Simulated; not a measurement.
The input:

```
crystal:
  lattice:
    - [4.3533468504, 0.0, 0.0]
    - [-2.1766734252, 3.7701089639, 0.0]
    - [0.0, 0.0, 8.1124298076]
  atoms:
    - { symbol: W, position: [0.3333333333, 0.6666666667, 0.0] }
    - { symbol: W, position: [0.6666666667, 0.3333333333, 0.0] }
    - { symbol: Br, position: [0.0, 0.0, 0.6793081122] }
    - { symbol: Br, position: [0.0, 0.0, 0.3206918878] }
    - { symbol: F, position: [0.0, 0.0, 0.0] }
basis:
  ecutwfc: 420
kpoints:
  mp_grid: { grid: [12, 12, 6] }
  band_path:
    path:
      - [[0.0, 0.0, 0.0], [0.5, 0.0, 0.0], [0.33333333, 0.33333333, 0.0], [0.0, 0.0, 0.0], [0.0, 0.0, 0.5], [0.5, 0.0, 0.5], [0.33333333, 0.33333333, 0.5], [0.0, 0.0, 0.5]]
      - [[0.5, 0.0, 0.5], [0.5, 0.0, 0.0]]
      - [[0.33333333, 0.33333333, 0.5], [0.33333333, 0.33333333, 0.0]]
    npoints: 14
hamiltonian:
  xc: pbe
scf:
  occupations: { method: gaussian, width: 0.1 }
  n_extra_bands: 12
output:
  forces: true
  stress: true
  eigenvalues: true
  populations: true
  dos: { projected: true, de: 0.02, nscf_kmesh: { grid: [15, 15, 8] } }
  bader: true
  write_density: true
  write_potential: true
  elf: true
  volumetric_format: npy
```

Launched with:
```bash
dft run input.yaml --threads 1 --pin off --max-ram 2560MiB --backend cpu --events-out ev --progress --plain --runs-dir out
```

Predict the main features of the band structure and density of states. The path is Γ–M–K–Γ–A–L–H–A|L–M|H–K.

A metal: bands cross the Fermi level along this path. At K the nearest levels lie 1.31 eV below and 0.45 eV above the Fermi level. The density of states at the Fermi level is about 4.3 per eV and cell (mean within 0.25 eV), or 0.86 per atom. By projected weight, the states within 0.3 eV of the Fermi level are W 5d (60 %) and Br 4p (30 %).

The structure is an invented one, so it need not be a known or stable phase. The electron count is odd and the run has no spin polarisation, so a magnetic state may lie lower. Spin-orbit coupling is left out, which matters for W.

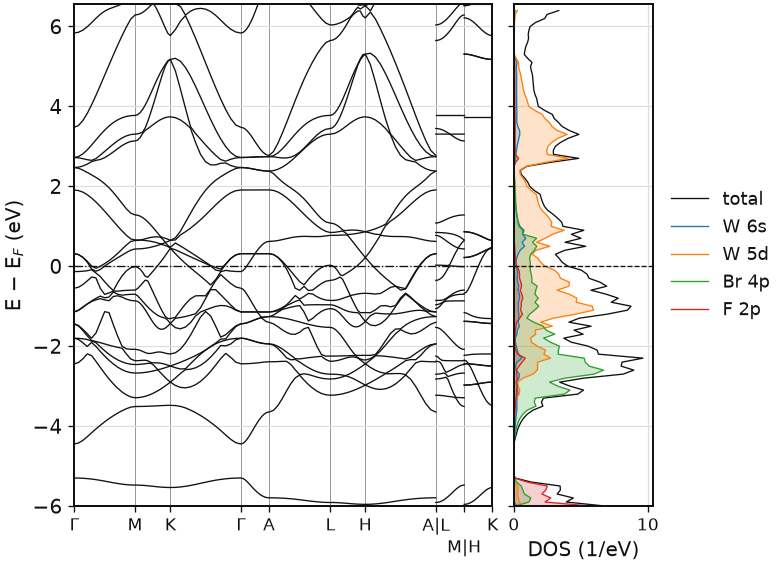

Band structure and density of states. Energies are counted from the Fermi level. The partial curves are projected on Löwdin-orthogonalised atomic shells.

The PBE single point behind this (5 atoms in its input) took 67 s (wall time) on one thread of Intel Xeon at 2.6 GHz (Ice Lake), with a peak memory of 0.74 GiB. The host was shared, so the time is rough. The program was a development build.
